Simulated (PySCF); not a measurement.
System: Si₂H₅Br, SMILES [SiH3][SiH2]Br.

Simulated rotational absorption lines between 18 and 26 GHz at 10 K: rigid rotor with the equilibrium constants and dipole of one optimised conformer (PBE0-D3(BJ)/def2-SVP, PySCF), commonest isotopes; no centrifugal distortion, hyperfine structure, internal rotation or nuclear-spin weights; lines within 1 MHz of each other are summed. Lines of different type are drawn apart.

What are the rotational constants, and what kind of rotor is it?

Rotational constants A, B, C = 9.325, 1.506, 1.337 GHz; Ray's κ = −0.96, a near-prolate asymmetric top.

Which dipole components drive the lines?

|μa|, |μb|, |μc| = 1.36, 0.55, 0.00 D; a-type lines carry 90 % of the intensity in this range.

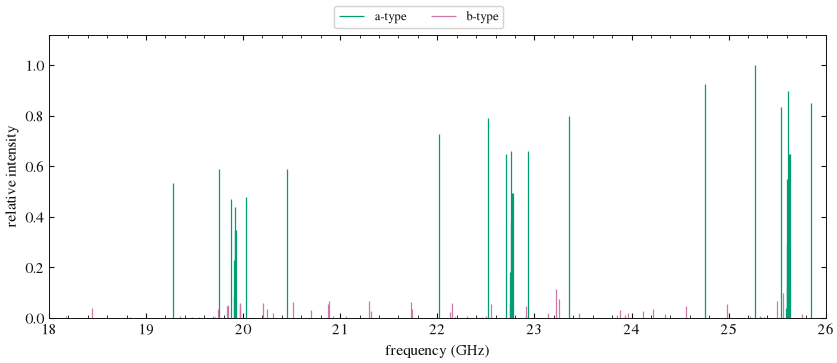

Note: coarse grid, loose stop and no frequency check, small forces are noise and the end may be a saddle.

Cost: the PBE0-D3(BJ)/def2-SVP geometry optimisation behind this (8 atoms in its input) took 23 s (wall time) on one thread of Arm Neoverse V1, with a peak memory of 0.39 GiB. The host was shared, so the time is rough.
